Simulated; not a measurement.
## Molecular dynamics, with input and output: GaH3O2 (part 1 of 3)

The run: molecular dynamics of GaH3O2. Method and program: RKS PBE/def2-SVP.

One setting was made poor on purpose. It belongs to a series of runs on one base structure; here: dynamics from the start. Figures and captions count atoms from 1; the log counts them from 0 in places.

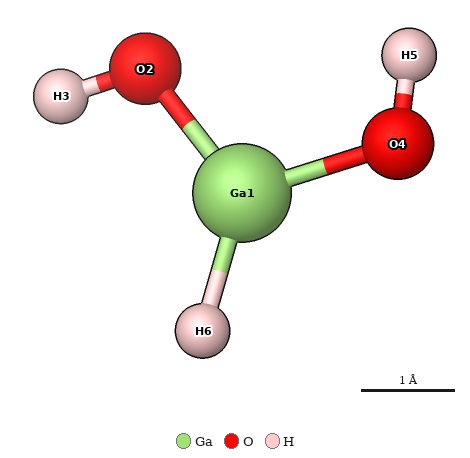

*The structure as given in the input (ball-and-stick view, seen at a tilt; atoms are numbered from 1 in the order of the input). Sticks mark near contacts.*

Bond lengths as drawn: Ga–H 1.56 Å, Ga–O 1.80 to 1.81 Å and H–O 0.97 to 0.98 Å.

## Input
```yaml
crystal:
  periodic: [false, false, false]
  atoms:
    - { symbol: Ga, position_ang: [-0.167384, -0.102656, -0.132625] }
    - { symbol: O, position_ang: [0.115681, -0.289603, 1.64112] }
    - { symbol: H, position_ang: [-0.697259, -0.150928, 2.160741] }
    - { symbol: O, position_ang: [1.317257, -0.361931, -1.109274] }
    - { symbol: H, position_ang: [2.082135, -0.572645, -0.54134] }
    - { symbol: H, position_ang: [-1.51943, 0.244465, -0.831421] }
basis:
  gaussian: { orbitals: def2-SVP }
hamiltonian:
  xc: pbe
md:
  timestep: 1.0
  n_steps: 250
  ensemble: nvt_langevin
  temperature: 1000.0
  initial_velocities: maxwell_boltzmann
  seed: 4983
  friction: 0.5
```

Run on 1 thread of Arm Neoverse V1, 24 GiB of memory available, shared host.

Command:
```bash
dft run input.yaml --threads 1 --pin off --max-ram 2048MiB --backend cpu --events-out ev --progress --plain --runs-dir out
```

## The program's output
```
Engine: dft, aarch64-unknown-linux-gnu
Functional definition: PBE
  parameter kappa = 0.804
  parameter beta = 0.06672455060314922
  exchange = pbe_x(kappa = kappa, mu = beta*pi^2/3)
  correlation = pbe_c(beta = beta)
815 factors; their error is unknown
mean field evaluation 1: about -56487.5160 eV, gradient 8.5e1 eV
mean field evaluation 2: about -56401.7157 eV, gradient 2.1e2 eV
mean field evaluation 4: about -56499.5971 eV, gradient 1.4e1 eV
mean field evaluation 8: about -56499.9988 eV, gradient 8.8e-2 eV
mean field -56499.96798343 eV, -2076.3355263373 hartree, gradient 7.8e-5 eV, S^2 0.000000; 0 other end points of the search recorded, 0 dependent functions left out
the calculation of the forces begins
reference -56499.96801902 eV, -2076.3355276451 hartree; 25, 25 occupied and 50, 50 virtual orbitals, 815 factors
md step     0: t =     0.00 fs  T =   833.3 K  F+E_penalty+E_count = -56499.96798343 eV  E_kin = 0.646300 eV  (24 SCF iters)
these checks for a lower state are left out or cut short: starts, cluster_reference, orbital_swaps, neighbouring_geometries, increment
815 factors; their error is unknown
mean field evaluation 16: about -56499.9747 eV, gradient 2.3e0 eV
mean field -56499.95577313 eV, -2076.3350776170 hartree, gradient 7.5e-5 eV, S^2 0.000000; 0 other end points of the search recorded, 0 dependent functions left out
the calculation of the forces begins
reference -56499.95580883 eV, -2076.3350789289 hartree; 25, 25 occupied and 50, 50 virtual orbitals, 815 factors
md step     1: t =     1.00 fs  T =  1105.0 K  F+E_penalty+E_count = -56499.95577313 eV  E_kin = 0.856990 eV  (24 SCF iters)
[... from here on the SCF iterations and repeated set-up lines of each step are left out, up to the last step ...]
md step     2: t =     2.00 fs  T =  1010.9 K  F+E_penalty+E_count = -56499.83226939 eV  E_kin = 0.784015 eV  (25 SCF iters)
md step     3: t =     3.00 fs  T =   819.2 K  F+E_penalty+E_count = -56499.61646254 eV  E_kin = 0.635309 eV  (25 SCF iters)
md step     4: t =     4.00 fs  T =   910.4 K  F+E_penalty+E_count = -56499.53562134 eV  E_kin = 0.706078 eV  (25 SCF iters)
md step     5: t =     5.00 fs  T =   980.6 K  F+E_penalty+E_count = -56499.63151923 eV  E_kin = 0.760502 eV  (25 SCF iters)
md step     6: t =     6.00 fs  T =   936.0 K  F+E_penalty+E_count = -56499.74447452 eV  E_kin = 0.725950 eV  (25 SCF iters)
md step     7: t =     7.00 fs  T =   581.9 K  F+E_penalty+E_count = -56499.77206748 eV  E_kin = 0.451274 eV  (26 SCF iters)
md step     8: t =     8.00 fs  T =   798.1 K  F+E_penalty+E_count = -56499.77141838 eV  E_kin = 0.618950 eV  (25 SCF iters)
md step     9: t =     9.00 fs  T =   675.8 K  F+E_penalty+E_count = -56499.76219520 eV  E_kin = 0.524104 eV  (25 SCF iters)
md step    10: t =    10.00 fs  T =   694.4 K  F+E_penalty+E_count = -56499.77386349 eV  E_kin = 0.538566 eV  (25 SCF iters)
md step    11: t =    11.00 fs  T =   834.0 K  F+E_penalty+E_count = -56499.71981107 eV  E_kin = 0.646810 eV  (24 SCF iters)
md step    12: t =    12.00 fs  T =   672.7 K  F+E_penalty+E_count = -56499.66353566 eV  E_kin = 0.521741 eV  (25 SCF iters)
md step    13: t =    13.00 fs  T =  1091.9 K  F+E_penalty+E_count = -56499.65410743 eV  E_kin = 0.846822 eV  (25 SCF iters)
md step    14: t =    14.00 fs  T =  1138.0 K  F+E_penalty+E_count = -56499.60714834 eV  E_kin = 0.882614 eV  (25 SCF iters)
md step    15: t =    15.00 fs  T =  1439.2 K  F+E_penalty+E_count = -56499.57437975 eV  E_kin = 1.116193 eV  (24 SCF iters)
md step    16: t =    16.00 fs  T =  1051.3 K  F+E_penalty+E_count = -56499.65048482 eV  E_kin = 0.815345 eV  (24 SCF iters)
md step    17: t =    17.00 fs  T =  1171.6 K  F+E_penalty+E_count = -56499.71836731 eV  E_kin = 0.908641 eV  (25 SCF iters)
md step    18: t =    18.00 fs  T =  1535.6 K  F+E_penalty+E_count = -56499.74567118 eV  E_kin = 1.190979 eV  (24 SCF iters)
md step    19: t =    19.00 fs  T =   876.8 K  F+E_penalty+E_count = -56499.75324429 eV  E_kin = 0.680004 eV  (26 SCF iters)
md step    20: t =    20.00 fs  T =  1135.5 K  F+E_penalty+E_count = -56499.79298928 eV  E_kin = 0.880639 eV  (25 SCF iters)
md step    21: t =    21.00 fs  T =   837.0 K  F+E_penalty+E_count = -56499.70902430 eV  E_kin = 0.649121 eV  (24 SCF iters)
md step    22: t =    22.00 fs  T =   836.5 K  F+E_penalty+E_count = -56499.71476540 eV  E_kin = 0.648719 eV  (25 SCF iters)
md step    23: t =    23.00 fs  T =   935.8 K  F+E_penalty+E_count = -56499.73957914 eV  E_kin = 0.725744 eV  (25 SCF iters)
md step    24: t =    24.00 fs  T =   968.8 K  F+E_penalty+E_count = -56499.70292540 eV  E_kin = 0.751359 eV  (25 SCF iters)
md step    25: t =    25.00 fs  T =   895.9 K  F+E_penalty+E_count = -56499.63875469 eV  E_kin = 0.694808 eV  (25 SCF iters)
md step    26: t =    26.00 fs  T =   933.1 K  F+E_penalty+E_count = -56499.65252598 eV  E_kin = 0.723699 eV  (25 SCF iters)
md step    27: t =    27.00 fs  T =   865.8 K  F+E_penalty+E_count = -56499.66021197 eV  E_kin = 0.671512 eV  (25 SCF iters)
md step    28: t =    28.00 fs  T =   734.0 K  F+E_penalty+E_count = -56499.67436812 eV  E_kin = 0.569242 eV  (24 SCF iters)
md step    29: t =    29.00 fs  T =  1239.7 K  F+E_penalty+E_count = -56499.71860038 eV  E_kin = 0.961497 eV  (25 SCF iters)
md step    30: t =    30.00 fs  T =  1563.7 K  F+E_penalty+E_count = -56499.61643448 eV  E_kin = 1.212738 eV  (25 SCF iters)
md step    31: t =    31.00 fs  T =  1465.1 K  F+E_penalty+E_count = -56499.46738412 eV  E_kin = 1.136243 eV  (25 SCF iters)
md step    32: t =    32.00 fs  T =  1012.1 K  F+E_penalty+E_count = -56499.50641878 eV  E_kin = 0.784975 eV  (24 SCF iters)
md step    33: t =    33.00 fs  T =   733.1 K  F+E_penalty+E_count = -56499.59322867 eV  E_kin = 0.568541 eV  (25 SCF iters)
md step    34: t =    34.00 fs  T =   872.0 K  F+E_penalty+E_count = -56499.66951205 eV  E_kin = 0.676259 eV  (25 SCF iters)
md step    35: t =    35.00 fs  T =   666.4 K  F+E_penalty+E_count = -56499.63237376 eV  E_kin = 0.516845 eV  (25 SCF iters)
md step    36: t =    36.00 fs  T =   936.8 K  F+E_penalty+E_count = -56499.65666036 eV  E_kin = 0.726541 eV  (24 SCF iters)
md step    37: t =    37.00 fs  T =   938.9 K  F+E_penalty+E_count = -56499.70695957 eV  E_kin = 0.728177 eV  (24 SCF iters)
md step    38: t =    38.00 fs  T =  1354.3 K  F+E_penalty+E_count = -56499.57801564 eV  E_kin = 1.050362 eV  (24 SCF iters)
md step    39: t =    39.00 fs  T =   882.2 K  F+E_penalty+E_count = -56499.43141251 eV  E_kin = 0.684210 eV  (25 SCF iters)
md step    40: t =    40.00 fs  T =   697.0 K  F+E_penalty+E_count = -56499.43665258 eV  E_kin = 0.540588 eV  (25 SCF iters)
md step    41: t =    41.00 fs  T =   633.0 K  F+E_penalty+E_count = -56499.51140724 eV  E_kin = 0.490938 eV  (26 SCF iters)
md step    42: t =    42.00 fs  T =   818.8 K  F+E_penalty+E_count = -56499.57777644 eV  E_kin = 0.635014 eV  (24 SCF iters)
md step    43: t =    43.00 fs  T =   823.9 K  F+E_penalty+E_count = -56499.59107978 eV  E_kin = 0.638966 eV  (24 SCF iters)
md step    44: t =    44.00 fs  T =  1205.9 K  F+E_penalty+E_count = -56499.58752383 eV  E_kin = 0.935253 eV  (25 SCF iters)
md step    45: t =    45.00 fs  T =  1451.4 K  F+E_penalty+E_count = -56499.57132881 eV  E_kin = 1.125643 eV  (24 SCF iters)
md step    46: t =    46.00 fs  T =   830.1 K  F+E_penalty+E_count = -56499.51929154 eV  E_kin = 0.643786 eV  (26 SCF iters)
md step    47: t =    47.00 fs  T =  1637.8 K  F+E_penalty+E_count = -56499.57281414 eV  E_kin = 1.270215 eV  (25 SCF iters)
md step    48: t =    48.00 fs  T =  1509.6 K  F+E_penalty+E_count = -56499.62441391 eV  E_kin = 1.170786 eV  (28 SCF iters)
md step    49: t =    49.00 fs  T =  1564.1 K  F+E_penalty+E_count = -56499.65749229 eV  E_kin = 1.213043 eV  (27 SCF iters)
md step    50: t =    50.00 fs  T =   913.3 K  F+E_penalty+E_count = -56499.65634288 eV  E_kin = 0.708335 eV  (25 SCF iters)
md step    51: t =    51.00 fs  T =   724.6 K  F+E_penalty+E_count = -56499.59612951 eV  E_kin = 0.561975 eV  (25 SCF iters)
md step    52: t =    52.00 fs  T =   650.5 K  F+E_penalty+E_count = -56499.51517486 eV  E_kin = 0.504476 eV  (25 SCF iters)
md step    53: t =    53.00 fs  T =   608.8 K  F+E_penalty+E_count = -56499.48506679 eV  E_kin = 0.472154 eV  (24 SCF iters)
md step    54: t =    54.00 fs  T =  1429.4 K  F+E_penalty+E_count = -56499.47411952 eV  E_kin = 1.108562 eV  (25 SCF iters)
md step    55: t =    55.00 fs  T =   649.3 K  F+E_penalty+E_count = -56499.39381594 eV  E_kin = 0.503547 eV  (25 SCF iters)
md step    56: t =    56.00 fs  T =   921.2 K  F+E_penalty+E_count = -56499.32496817 eV  E_kin = 0.714418 eV  (25 SCF iters)
md step    57: t =    57.00 fs  T =   997.8 K  F+E_penalty+E_count = -56499.36703211 eV  E_kin = 0.773878 eV  (25 SCF iters)
md step    58: t =    58.00 fs  T =  1031.6 K  F+E_penalty+E_count = -56499.49006031 eV  E_kin = 0.800069 eV  (25 SCF iters)
md step    59: t =    59.00 fs  T =   686.1 K  F+E_penalty+E_count = -56499.48965489 eV  E_kin = 0.532081 eV  (25 SCF iters)
md step    60: t =    60.00 fs  T =   961.7 K  F+E_penalty+E_count = -56499.37418317 eV  E_kin = 0.745851 eV  (25 SCF iters)
md step    61: t =    61.00 fs  T =   780.8 K  F+E_penalty+E_count = -56499.38996737 eV  E_kin = 0.605541 eV  (25 SCF iters)
md step    62: t =    62.00 fs  T =  1518.5 K  F+E_penalty+E_count = -56499.46351345 eV  E_kin = 1.177662 eV  (26 SCF iters)
md step    63: t =    63.00 fs  T =  1283.6 K  F+E_penalty+E_count = -56499.42775595 eV  E_kin = 0.995547 eV  (25 SCF iters)
md step    64: t =    64.00 fs  T =   697.2 K  F+E_penalty+E_count = -56499.38444294 eV  E_kin = 0.540737 eV  (25 SCF iters)
md step    65: t =    65.00 fs  T =   694.9 K  F+E_penalty+E_count = -56499.39070369 eV  E_kin = 0.538921 eV  (25 SCF iters)
md step    66: t =    66.00 fs  T =   735.8 K  F+E_penalty+E_count = -56499.46657558 eV  E_kin = 0.570683 eV  (25 SCF iters)
md step    67: t =    67.00 fs  T =   752.9 K  F+E_penalty+E_count = -56499.51812222 eV  E_kin = 0.583910 eV  (24 SCF iters)
md step    68: t =    68.00 fs  T =   449.4 K  F+E_penalty+E_count = -56499.44903253 eV  E_kin = 0.348534 eV  (25 SCF iters)
md step    69: t =    69.00 fs  T =   956.2 K  F+E_penalty+E_count = -56499.46574700 eV  E_kin = 0.741625 eV  (25 SCF iters)
md step    70: t =    70.00 fs  T =   905.8 K  F+E_penalty+E_count = -56499.53278306 eV  E_kin = 0.702475 eV  (25 SCF iters)
md step    71: t =    71.00 fs  T =   626.0 K  F+E_penalty+E_count = -56499.54108188 eV  E_kin = 0.485500 eV  (25 SCF iters)
md step    72: t =    72.00 fs  T =  1285.0 K  F+E_penalty+E_count = -56499.45202910 eV  E_kin = 0.996599 eV  (25 SCF iters)
md step    73: t =    73.00 fs  T =   782.3 K  F+E_penalty+E_count = -56499.38620304 eV  E_kin = 0.606710 eV  (25 SCF iters)
md step    74: t =    74.00 fs  T =   757.2 K  F+E_penalty+E_count = -56499.40806609 eV  E_kin = 0.587273 eV  (25 SCF iters)
md step    75: t =    75.00 fs  T =  1281.5 K  F+E_penalty+E_count = -56499.45592796 eV  E_kin = 0.993875 eV  (25 SCF iters)
md step    76: t =    76.00 fs  T =  1442.4 K  F+E_penalty+E_count = -56499.50807431 eV  E_kin = 1.118693 eV  (25 SCF iters)
md step    77: t =    77.00 fs  T =  1682.7 K  F+E_penalty+E_count = -56499.41998939 eV  E_kin = 1.305021 eV  (25 SCF iters)
md step    78: t =    78.00 fs  T =  1173.8 K  F+E_penalty+E_count = -56499.36330761 eV  E_kin = 0.910360 eV  (25 SCF iters)
md step    79: t =    79.00 fs  T =  1544.1 K  F+E_penalty+E_count = -56499.37244155 eV  E_kin = 1.197529 eV  (24 SCF iters)
md step    80: t =    80.00 fs  T =  1190.8 K  F+E_penalty+E_count = -56499.40718889 eV  E_kin = 0.923548 eV  (25 SCF iters)
md step    81: t =    81.00 fs  T =  1315.4 K  F+E_penalty+E_count = -56499.44777591 eV  E_kin = 1.020171 eV  (28 SCF iters)
md step    82: t =    82.00 fs  T =   908.5 K  F+E_penalty+E_count = -56499.55276477 eV  E_kin = 0.704574 eV  (25 SCF iters)
md step    83: t =    83.00 fs  T =  1007.4 K  F+E_penalty+E_count = -56499.66239225 eV  E_kin = 0.781298 eV  (25 SCF iters)
md step    84: t =    84.00 fs  T =  1121.9 K  F+E_penalty+E_count = -56499.74350706 eV  E_kin = 0.870128 eV  (25 SCF iters)
md step    85: t =    85.00 fs  T =  1005.1 K  F+E_penalty+E_count = -56499.72708574 eV  E_kin = 0.779547 eV  (25 SCF iters)
md step    86: t =    86.00 fs  T =   840.3 K  F+E_penalty+E_count = -56499.69435155 eV  E_kin = 0.651723 eV  (25 SCF iters)
md step    87: t =    87.00 fs  T =  1035.5 K  F+E_penalty+E_count = -56499.64514506 eV  E_kin = 0.803088 eV  (25 SCF iters)
md step    88: t =    88.00 fs  T =  1361.5 K  F+E_penalty+E_count = -56499.59433315 eV  E_kin = 1.055911 eV  (25 SCF iters)
md step    89: t =    89.00 fs  T =   392.4 K  F+E_penalty+E_count = -56499.61444834 eV  E_kin = 0.304298 eV  (24 SCF iters)
md step    90: t =    90.00 fs  T =   715.0 K  F+E_penalty+E_count = -56499.67151605 eV  E_kin = 0.554537 eV  (25 SCF iters)
md step    91: t =    91.00 fs  T =  1094.1 K  F+E_penalty+E_count = -56499.69793786 eV  E_kin = 0.848526 eV  (24 SCF iters)
md step    92: t =    92.00 fs  T =   453.7 K  F+E_penalty+E_count = -56499.66350175 eV  E_kin = 0.351907 eV  (24 SCF iters)
md step    93: t =    93.00 fs  T =   745.7 K  F+E_penalty+E_count = -56499.68351767 eV  E_kin = 0.578301 eV  (25 SCF iters)
md step    94: t =    94.00 fs  T =   823.9 K  F+E_penalty+E_count = -56499.67188262 eV  E_kin = 0.638949 eV  (24 SCF iters)
md step    95: t =    95.00 fs  T =   432.0 K  F+E_penalty+E_count = -56499.68552074 eV  E_kin = 0.335042 eV  (25 SCF iters)
md step    96: t =    96.00 fs  T =   958.5 K  F+E_penalty+E_count = -56499.67684674 eV  E_kin = 0.743378 eV  (24 SCF iters)
md step    97: t =    97.00 fs  T =  1057.3 K  F+E_penalty+E_count = -56499.46402991 eV  E_kin = 0.819962 eV  (27 SCF iters)
md step    98: t =    98.00 fs  T =  1052.7 K  F+E_penalty+E_count = -56499.35938700 eV  E_kin = 0.816445 eV  (27 SCF iters)
md step    99: t =    99.00 fs  T =   910.4 K  F+E_penalty+E_count = -56499.36513902 eV  E_kin = 0.706079 eV  (27 SCF iters)
md step   100: t =   100.00 fs  T =   688.9 K  F+E_penalty+E_count = -56499.42594358 eV  E_kin = 0.534293 eV  (27 SCF iters)
md step   101: t =   101.00 fs  T =   364.4 K  F+E_penalty+E_count = -56499.45833411 eV  E_kin = 0.282610 eV  (27 SCF iters)
md step   102: t =   102.00 fs  T =  1189.8 K  F+E_penalty+E_count = -56499.46701247 eV  E_kin = 0.922787 eV  (26 SCF iters)
md step   103: t =   103.00 fs  T =   813.7 K  F+E_penalty+E_count = -56499.44747520 eV  E_kin = 0.631092 eV  (26 SCF iters)
md step   104: t =   104.00 fs  T =   779.2 K  F+E_penalty+E_count = -56499.42332631 eV  E_kin = 0.604291 eV  (26 SCF iters)
md step   105: t =   105.00 fs  T =   757.0 K  F+E_penalty+E_count = -56499.35085843 eV  E_kin = 0.587131 eV  (26 SCF iters)
md step   106: t =   106.00 fs  T =   660.0 K  F+E_penalty+E_count = -56499.18474443 eV  E_kin = 0.511879 eV  (27 SCF iters)
md step   107: t =   107.00 fs  T =   847.1 K  F+E_penalty+E_count = -56499.23379503 eV  E_kin = 0.657005 eV  (27 SCF iters)
md step   108: t =   108.00 fs  T =  1277.2 K  F+E_penalty+E_count = -56499.38017930 eV  E_kin = 0.990580 eV  (28 SCF iters)
md step   109: t =   109.00 fs  T =  1586.8 K  F+E_penalty+E_count = -56499.44874650 eV  E_kin = 1.230651 eV  (28 SCF iters)
md step   110: t =   110.00 fs  T =  1134.9 K  F+E_penalty+E_count = -56499.44965254 eV  E_kin = 0.880184 eV  (26 SCF iters)
md step   111: t =   111.00 fs  T =  1217.7 K  F+E_penalty+E_count = -56499.44115454 eV  E_kin = 0.944400 eV  (27 SCF iters)
md step   112: t =   112.00 fs  T =  1673.9 K  F+E_penalty+E_count = -56499.40593893 eV  E_kin = 1.298239 eV  (26 SCF iters)
md step   113: t =   113.00 fs  T =  1607.5 K  F+E_penalty+E_count = -56499.31954130 eV  E_kin = 1.246741 eV  (27 SCF iters)
md step   114: t =   114.00 fs  T =   732.7 K  F+E_penalty+E_count = -56499.35006474 eV  E_kin = 0.568254 eV  (26 SCF iters)
md step   115: t =   115.00 fs  T =  1084.5 K  F+E_penalty+E_count = -56499.55368732 eV  E_kin = 0.841118 eV  (25 SCF iters)
md step   116: t =   116.00 fs  T =  1541.3 K  F+E_penalty+E_count = -56499.60435500 eV  E_kin = 1.195354 eV  (25 SCF iters)
md step   117: t =   117.00 fs  T =   961.2 K  F+E_penalty+E_count = -56499.54659804 eV  E_kin = 0.745430 eV  (25 SCF iters)
md step   118: t =   118.00 fs  T =  1691.1 K  F+E_penalty+E_count = -56499.63595283 eV  E_kin = 1.311515 eV  (25 SCF iters)
md step   119: t =   119.00 fs  T =   905.3 K  F+E_penalty+E_count = -56499.72372163 eV  E_kin = 0.702146 eV  (26 SCF iters)
md step   120: t =   120.00 fs  T =   705.7 K  F+E_penalty+E_count = -56499.75223090 eV  E_kin = 0.547298 eV  (25 SCF iters)
md step   121: t =   121.00 fs  T =   818.3 K  F+E_penalty+E_count = -56499.73612207 eV  E_kin = 0.634679 eV  (26 SCF iters)
md step   122: t =   122.00 fs  T =   919.1 K  F+E_penalty+E_count = -56499.68466584 eV  E_kin = 0.712805 eV  (25 SCF iters)
md step   123: t =   123.00 fs  T =   851.8 K  F+E_penalty+E_count = -56499.64254355 eV  E_kin = 0.660626 eV  (26 SCF iters)
md step   124: t =   124.00 fs  T =   771.0 K  F+E_penalty+E_count = -56499.61622816 eV  E_kin = 0.597972 eV  (24 SCF iters)
md step   125: t =   125.00 fs  T =   832.5 K  F+E_penalty+E_count = -56499.60483880 eV  E_kin = 0.645630 eV  (25 SCF iters)
md step   126: t =   126.00 fs  T =  1032.9 K  F+E_penalty+E_count = -56499.61459174 eV  E_kin = 0.801066 eV  (25 SCF iters)
md step   127: t =   127.00 fs  T =  1100.4 K  F+E_penalty+E_count = -56499.61426401 eV  E_kin = 0.853459 eV  (25 SCF iters)
md step   128: t =   128.00 fs  T =  1183.8 K  F+E_penalty+E_count = -56499.57455148 eV  E_kin = 0.918116 eV  (25 SCF iters)
md step   129: t =   129.00 fs  T =   780.9 K  F+E_penalty+E_count = -56499.58161917 eV  E_kin = 0.605654 eV  (25 SCF iters)
md step   130: t =   130.00 fs  T =   634.2 K  F+E_penalty+E_count = -56499.61898856 eV  E_kin = 0.491868 eV  (25 SCF iters)
md step   131: t =   131.00 fs  T =   767.1 K  F+E_penalty+E_count = -56499.65609597 eV  E_kin = 0.594920 eV  (25 SCF iters)
md step   132: t =   132.00 fs  T =  1127.5 K  F+E_penalty+E_count = -56499.64159685 eV  E_kin = 0.874473 eV  (25 SCF iters)
```

The PBE/def2-SVP dynamics run behind this (6 atoms in its input) took 6.7 min of wall time on one thread of Arm Neoverse V1. The machine was shared, so the time is rough. The program was a development build.
